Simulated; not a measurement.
## From LDA to G0W0: MoSTe/WSe2 (heterobilayer)

Wanted: the gap of MoSTe/WSe2 (heterobilayer) with a many-body correction, and the time that it takes.

Program: an electronic-structure code. Level of theory: LDA, then G0W0 on it, plane waves, PAW. Results are calculated unless marked as measured.

### 1. The structure

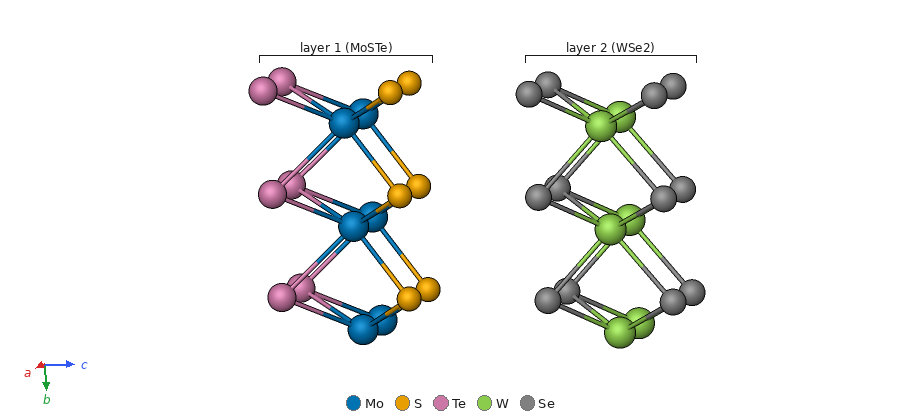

The cell as given, from the side, with the c axis across the page (molybdenum blue, sulfur orange, tellurium pink, tungsten green, selenium grey). 2×3×1 cells are drawn.

The cell holds 6 atoms: 1 Mo, 1 S, 1 Te, 1 W and 2 Se. Cell: a = 3.270 Å, b = 3.270 Å, c = 43.900 Å, α = 90.0°, β = 90.0°, γ = 120.0°. Regions: layer 1 (MoSTe), 3 atoms (1 Mo, 1 S and 1 Te); layer 2 (WSe2), 3 atoms (1 W and 2 Se). Vacuum lies along c.

The structure was relaxed with LDA. The runs that relaxed it are not among those shown. Spin-orbit coupling is left out unless a step names it. The Coulomb interaction is cut off across the vacuum.

The logs state that the PAW files were generated under PBE.

### 2. The LDA band structure

Levels along a band path and on the mesh show where this functional puts the band edges.

This step: DFT, LDA, plane waves, PAW; PAW set soft_1.

input.yaml

```yaml
crystal:
  lattice:
    - [3.2699375088, 0.0, 0.0]
    - [-1.6349687544, 2.8318489514, 0.0]
    - [0.0, 0.0, 43.9]
  atoms:
    - { symbol: Mo, position: [0.3333333333, 0.6666666667, 0.4252716979] }
    - { symbol: S, position: [0.6666666667, 0.3333333333, 0.4587684496] }
    - { symbol: Te, position: [0.6666666667, 0.3333333333, 0.3820193645] }
    - { symbol: W, position: [0.3333333333, 0.6666666667, 0.5802566344] }
    - { symbol: Se, position: [0.6666666667, 0.3333333333, 0.6179806355] }
    - { symbol: Se, position: [0.6666666667, 0.3333333333, 0.5424988879] }
  periodic: [true, true, false]
kpoints:
  mp_grid: { grid: [6, 6, 1] }
  band_path:
    path:
      - [0, 0, 0]
      - [0.5, 0, 0]
      - [0.3333333333333, 0.3333333333333, 0]
      - [0, 0, 0]
    npoints: 10
hamiltonian:
  xc: lda
  pseudopotentials: { kind: paw, paw: { folder: soft_1 }, xc_functional: pbe }
scf:
  occupations: { method: fermi_dirac, width: 0.02 }
  n_extra_bands: 6
output:
  eigenvalues: true
  write_density: true
  write_potential: true
  elf: true
  volumetric_format: npy
```

Started as:

```console
$ dft run input.yaml --threads 4 --pin off --max-ram 17510MiB --backend cpu --events-out ev --progress --plain --runs-dir out
```

Numbers of over 12 decimals in the logs are rounded to 6 here.

The log of the run:

```text
scf.n_extra_bands = 6 over 41 filled bands (N_el = 82.0): the run solves 47 bands
Engine: dft, aarch64-unknown-linux-gnu
Pseudopotentials: kind: paw
Pseudopotential: Mo, paw, valence charge 14, recommended cutoff 420 eV (normal), soft_1/Mo.paw
Pseudopotential: S, paw, valence charge 6, recommended cutoff 420 eV (normal), soft_1/S.paw
Pseudopotential: Te, paw, valence charge 16, recommended cutoff 420 eV (normal), soft_1/Te.paw
Pseudopotential: W, paw, valence charge 14, recommended cutoff 420 eV (normal), soft_1/W.paw
Pseudopotential: Se, paw, valence charge 16, recommended cutoff 420 eV (normal), soft_1/Se.paw
Functional definition: SPW92
  exchange = slater_x
  correlation = pw_c
Crystal: 6 atoms, lattice volume = 406.513 Å³
Basis set: ecut = 420 eV, 8091 PW (Γ)
Bands: 47, of which v1, the nominal top of the filled ones, is band 41 counted from 1 (40 counted from 0)
Symmetry: 6 space group operations
Space group: P3m1 (ITA 156), of the structure as read, at distance tolerance 7.4e-5 Å
k-points: 7 of 36 (time reversal used)
Non-local potential: Mo, projectors of the file, l = 0: 3, l = 1: 2, l = 2: 2, l = 3: 1
Non-local potential: S, projectors of the file, l = 0: 2, l = 1: 2, l = 2: 1
Non-local potential: Te, projectors of the file, l = 0: 2, l = 1: 2, l = 2: 2, l = 3: 1
Non-local potential: W, projectors of the file, l = 0: 3, l = 1: 2, l = 2: 2, l = 3: 1
Non-local potential: Se, projectors of the file, l = 0: 2, l = 1: 2, l = 2: 3, l = 3: 1
PAW form: soft (Blöchl's): semilocal exchange-correlation on the pseudo side does not see the compensation charge
PAW frozen core: Mo, regenerated for the run's functional, and the local potential with it (the file was generated under x = pbe(κ = 0.804, μ = 0.219515), c = pbe(β = 0.066725))
PAW frozen core: S, regenerated for the run's functional, and the local potential with it (the file was generated under x = pbe(κ = 0.804, μ = 0.219515), c = pbe(β = 0.066725))
PAW frozen core: Te, regenerated for the run's functional, and the local potential with it (the file was generated under x = pbe(κ = 0.804, μ = 0.219515), c = pbe(β = 0.066725))
PAW frozen core: W, regenerated for the run's functional, and the local potential with it (the file was generated under x = pbe(κ = 0.804, μ = 0.219515), c = pbe(β = 0.066725))
PAW frozen core: Se, regenerated for the run's functional, and the local potential with it (the file was generated under x = pbe(κ = 0.804, μ = 0.219515), c = pbe(β = 0.066725))
PAW one-centre angular grid: Mo, 590 points (default); XC on 64 Gauss nodes
PAW one-centre angular grid: S, 110 points (default); XC on 64 Gauss nodes
PAW one-centre angular grid: Te, 590 points (default); XC on 64 Gauss nodes
PAW one-centre angular grid: W, 590 points (default); XC on 64 Gauss nodes
PAW one-centre angular grid: Se, 590 points (default); XC on 64 Gauss nodes
Initial wavefunctions: pseudopotential atomic-orbital guess
Functional: x = slater, c = lda
SCF iter   1: F=—  HF=-33441.779211 eV  |F-HF|=—  |Δ(HF+E_count)|=         —  Δρ=2.88e-2  dr2=6.18e0  ethr=3.10e-3  ⟨swp⟩=16.4  Hψ=2000  notcnv=0
preconditioner: auto → Resta (q_TF=auto, 2.089 Å⁻¹)  ε∞=2.9  [insulator: Δε(μ)=0.900 eV  Ē_g=7.997 eV  σ=0.020 eV  W_gap=1.00  n_scr=28 (ndim 8)  ℏωp=11.1 eV  f_vac=0.674  D(μ)=0.00/eV (n_scr^D=0)  ε∞_Penn≈2.9  vacuum switching on, ρ_ref=4.6e-3 e/Å³]
SCF iter   2: F=—  HF=-33440.942790 eV  |F-HF|=—  |Δ(HF+E_count)|=   8.36e-1  Δρ=2.31e-2  dr2=5.42e1  ethr=3.10e-3  ⟨swp⟩=4.9  Hψ=891  notcnv=0  defer=7  recentre
preconditioner: auto → LDOS  [metal: Δε(μ)=0.036 eV  Ē_g=7.425 eV  σ=0.020 eV  W_gap=0.36  n_scr=28 (ndim 8)  ℏωp=11.1 eV  f_vac=0.673  D(μ)=15.04/eV (n_scr^D=150)  β→1.0]
SCF iter   3: F=—  HF=-33440.783203 eV  |F-HF|=—  |Δ(HF+E_count)|=   1.60e-1  Δρ=1.78e-2  dr2=2.49e0  ethr=3.10e-3  ⟨swp⟩=4.9  Hψ=703  notcnv=0  defer=8
SCF iter   4: F=—  HF=-33440.740716 eV  |F-HF|=—  |Δ(HF+E_count)|=   4.25e-2  Δρ=1.13e-2  dr2=7.40e0  ethr=3.04e-3  ⟨swp⟩=4.3  Hψ=659  notcnv=0  defer=9  recentre
SCF iter   5: F=—  HF=-33440.254182 eV  |F-HF|=—  |Δ(HF+E_count)|=   4.87e-1  Δρ=2.85e-3  dr2=1.41e-1  ethr=3.04e-3  ⟨swp⟩=3.4  Hψ=597  notcnv=0  defer=9
SCF iter   6: F=—  HF=-33440.369819 eV  |F-HF|=—  |Δ(HF+E_count)|=   1.16e-1  Δρ=7.11e-3  dr2=1.52e0  ethr=1.72e-4  ⟨swp⟩=6.4  Hψ=851  notcnv=0  defer=8
SCF iter   7: F=—  HF=-33440.238497 eV  |F-HF|=—  |Δ(HF+E_count)|=   1.31e-1  Δρ=1.24e-3  dr2=1.02e-1  ethr=1.72e-4  ⟨swp⟩=5.9  Hψ=744  notcnv=0  defer=9
SCF iter   8: F=—  HF=-33440.233639 eV  |F-HF|=—  |Δ(HF+E_count)|=   4.86e-3  Δρ=8.44e-4  dr2=2.40e-2  ethr=1.24e-4  ⟨swp⟩=3.4  Hψ=536  notcnv=0  defer=10
SCF iter   9: F=—  HF=-33440.231781 eV  |F-HF|=—  |Δ(HF+E_count)|=   1.86e-3  Δρ=4.13e-4  dr2=1.37e-2  ethr=2.92e-5  ⟨swp⟩=3.1  Hψ=532  notcnv=0  defer=10
SCF iter  10: F=—  HF=-33440.229850 eV  |F-HF|=—  |Δ(HF+E_count)|=   1.93e-3  Δρ=4.37e-4  dr2=4.69e-3  ethr=1.67e-5  ⟨swp⟩=4.0  Hψ=493  notcnv=0  defer=10
SCF iter  11: F=—  HF=-33440.229123 eV  |F-HF|=—  |Δ(HF+E_count)|=   7.27e-4  Δρ=1.53e-4  dr2=1.02e-3  ethr=5.72e-6  ⟨swp⟩=2.9  Hψ=517  notcnv=0  defer=9
SCF iter  12: F=—  HF=-33440.228854 eV  |F-HF|=—  |Δ(HF+E_count)|=   2.68e-4  Δρ=7.92e-5  dr2=3.71e-5  ethr=1.24e-6  ⟨swp⟩=3.3  Hψ=537  notcnv=0  defer=9
SCF iter  13: F=—  HF=-33440.228634 eV  |F-HF|=—  |Δ(HF+E_count)|=   2.20e-4  Δρ=2.05e-5  dr2=3.03e-6  ethr=4.52e-8  ⟨swp⟩=3.4  Hψ=606  notcnv=0  defer=9
SCF iter  14: F=—  HF=-33440.228635 eV  |F-HF|=—  |Δ(HF+E_count)|=   9.49e-7  Δρ=6.09e-6  dr2=1.79e-7  ethr=3.70e-9  ⟨swp⟩=3.0  Hψ=614  notcnv=0  defer=9
SCF iter  15: F=-33440.228635 eV  HF=-33440.228635 eV  |F-HF|=5.23e-8  |Δ(HF+E_count)|=   5.30e-8  Δρ=2.31e-6  dr2=6.37e-8  ethr=1.22e-10  ⟨swp⟩=17.7  Hψ=1472  notcnv=0
SCF 1 converged in 15 iterations: F = -33440.228635 eV  dr2 = 6.37e-8
  greatest PAW one-centre occupation: 1.000 electrons in one spin orbital (limit 2), on the Se atom at site 4 (counted from 0), in its partial waves of l = 2
NSCF: frozen V_eff on 31 k-points
WARN: The output density's exchange-correlation potential varies sharply where the density is thin. Do not read a vacuum level from v_tot or v_xc, or from such a field of the output density. On a cell that repeats whose density bears no net charge and no dipole along the vacuum's axis use v_es (v_loc + v_h of the components); under efield.dipole_correction with no amplitude use v_es + v_field, which holds any externa [...]
SCF converged after 15 iterations
Free energy (F): -33440.228635 eV
Harris-Foulkes:  -33440.228635 eV  (|F-HF|=5.23e-8)
Internal energy: -33440.228634 eV  (E = F + TS)
E sigma→0 (E₀):  -33440.228634 eV
Entropy (-TS):   -0.000000 eV (-0.000 meV/atom)
Fermi energy:    -4.433754 eV
--- Per-component energies (eV) ---
  E_band       = -2620.680924
  E_kinetic    = 1353.681044
  E_local      = -434994.409244  (includes V_loc(G=0)·N_el)
  E_nonlocal   = -457.909425
  E_hartree    = 216714.312917
  E_xc         = -823.493653
  E_vxc        = -821.065921  (∫ρ·V_xc dr)
  E_paw        = -20612.955968  (= ΣΔE_a)
  E_vpaw       = -1129.630068  (= ΣTr[D̂ρ^β])
  E_aug_tail   = -0.000495  (compensation charges beyond the density's cutoff)
  E_ewald      = 205374.523564
  E_core_change = 6.022625  (= ΣΔE_core)
  E_smearing   = -0.000000  (= −TS)
  E_closure    = -0.000000  (closes the sum)
  Σ components = -33440.228635   (vs F -33440.228635, Δ=0.00e0)
--- Band table (eV; the first three rows and the last of 7) ---
  k-point 0: bands = [... 37 lower, -5.9368, -5.9368, -5.4940, -4.8112, -2.5661 (-2.5660°), -2.5661 (-2.5660°), -1.6377, -1.6377, ... 2 higher]
  k-point 1: bands = [... 37 lower, -6.4641, -6.0740, -5.5564, -5.1583, -3.2928, -2.8445, -2.5896, -2.4091, ... 2 higher]
  k-point 2: bands = [... 37 lower, -6.2499, -6.0973, -5.9362, -5.9064, -3.9172, -3.3021, -2.5850, -2.3261, ... 2 higher]
  k-point 6: bands = [... 37 lower, -7.5208, -6.9672, -5.6930, -4.7164, -4.0393, -3.1681, -3.0634, -2.2488, ... 2 higher]
  ° read free of the cell's end (the report's vacuum.weakly_bound_levels)
```

Wall time 11 s (4 threads of Arm Neoverse V2, shared host); peak memory 0.98 GiB; 44 s of CPU time.

Numbers from this step:

| Item | Value |
| --- | --- |
| filled bands | 41 |
| gap | 0.5433 eV |
| valence top at | K |
| conduction bottom at | k = (0.200, 0.200, 0.000) |
| least direct gap | 0.6771 eV |
| cell height | 43.90 Å |
| thickness between outer atoms | 10.36 Å |
| ionisation potential (top face) | 5.382 eV |
| electron affinity (top face) | 4.839 eV |

Over mesh and path the gap is 0.543 eV, from k = (0.333, 0.333, 0.000) to k = (0.200, 0.200, 0.000). The least direct gap found is 0.677 eV, at k = (0.333, 0.333, 0.000). The program's warnings for this run: xc potential rough in thin density.

Electronic bands along the path, in eV, zero at the top of the highest nominally filled band:

| point | band 38 | band 39 | band 40 | band 41 | band 42 | band 43 | band 44 | band 45 |
| --- | --- | --- | --- | --- | --- | --- | --- | --- |
| Γ | -1.22 | -1.22 | -0.78 | -0.09 | 2.15 | 2.15 | 3.08 | 3.08 |
| M | -1.40 | -1.05 | -0.93 | -0.85 | 1.26 | 1.28 | 2.51 | 2.71 |
| K | -2.80 | -2.25 | -0.98 | 0.00 | 0.68 | 1.55 | 1.65 | 2.47 |
| Γ | -1.22 | -1.22 | -0.78 | -0.09 | 2.15 | 2.15 | 3.08 | 3.08 |

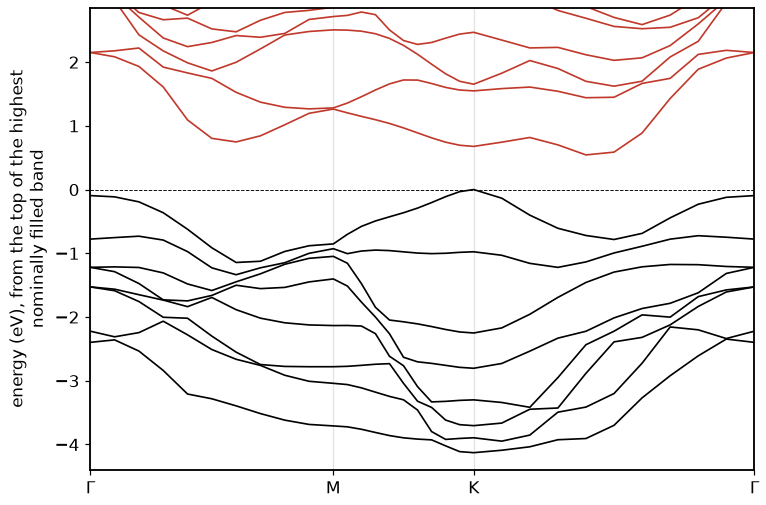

Electronic bands along the path; lines of filled and empty bands in two colours.

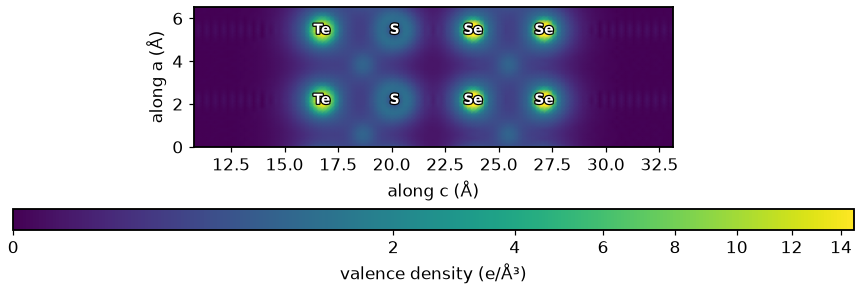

Valence density in the ca plane at fractional y = 0.333, with atoms of S and Te and Se within 0.2 Å of it. It is the smooth field of the valence electrons, not physical close to the nuclei. The colour scale is stretched toward low values. The far vacuum is left out of the map.

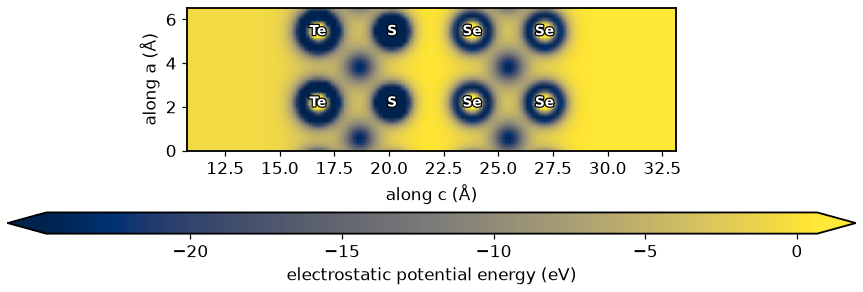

Electrostatic potential energy in the ca plane at fractional y = 0.333, with atoms of S and Te and Se within 0.2 Å of it. With pseudopotentials it is smooth inside the atoms' cores, unlike the true potential. The far vacuum is left out of the map.

(Continued in part 2 of 2.)

[Paths, hosts, dates, memory and timing lines, banners, echoed tables and standing remarks are left out of the program output.]

[Logs are printed without paths, hosts, clocks, repeated set-up lines and the standing remarks that a program may print on its own settings, such as how far it seeks lower states.]

[Runs of the session that timed out or met a known fault of the program may be left out.]

[Cells called generated may have been cut or substituted from an entry of the Crystallography Open Database or the Materials Project.]

[Hosts, paths, dates, database ids (printed as entryN), source tags and the programs' standing remarks are cut or masked in the printed files.]
